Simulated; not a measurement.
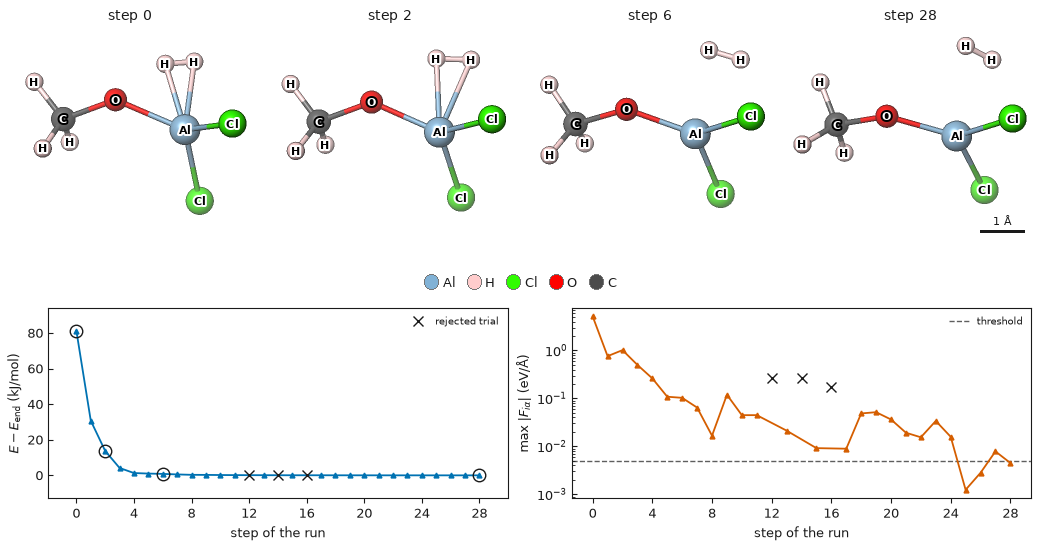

Frames of a relaxation of CH5AlCl2O (started from a transition state, displaced along its imaginary mode), marked on the history of the run. The picture is a ball-and-stick view, seen at a tilt.

All numbers below come from an electronic-structure code, RKS PBE0-D4/def2-TZVP. (force threshold 0.005 eV/Å; at most 200 steps)

What happens along the run?

The atom that moves furthest after the best rigid fit is an H atom (0.62 Å). Largest moves by element: H 0.62 Å, O 0.52 Å, Cl 0.33 Å, Al 0.27 Å, C 0.21 Å. Among the contacts that change: Al–H 1.786 → 2.297 Å, Al–H 1.853 → 2.327 Å, H–H 0.677 → 0.755 Å, Al–O 1.733 → 1.669 Å. Among the angles between lasting bonds that change: Cl–Al–O 115.9° → 120.7°, Al–O–C 132.8° → 135.3°. Among other motions, groups turn about C–O by about 40°, Al–O by about 25°. The energy falls by 81.2 kJ/mol in 25 accepted moves (28 points after the start). Largest force component: 5.1 eV/Å at the start, 0.0045 eV/Å at the end. The line search rejected the trial steps at points 12, 14, 16 of the run, counted from 0. The forces were under the threshold at step 25 (counted from 0), but the run went on from there. Cost: 71 s on 8 threads of Arm Neoverse V1, on a shared host. From step 0 to 2: an H atom moves most (0.39 Å), energy −67.5 kJ/mol. From step 2 to 6: an H atom moves most (0.40 Å), energy −12.9 kJ/mol. From step 6 to 28: an H atom moves most (0.34 Å), energy −0.82 kJ/mol.
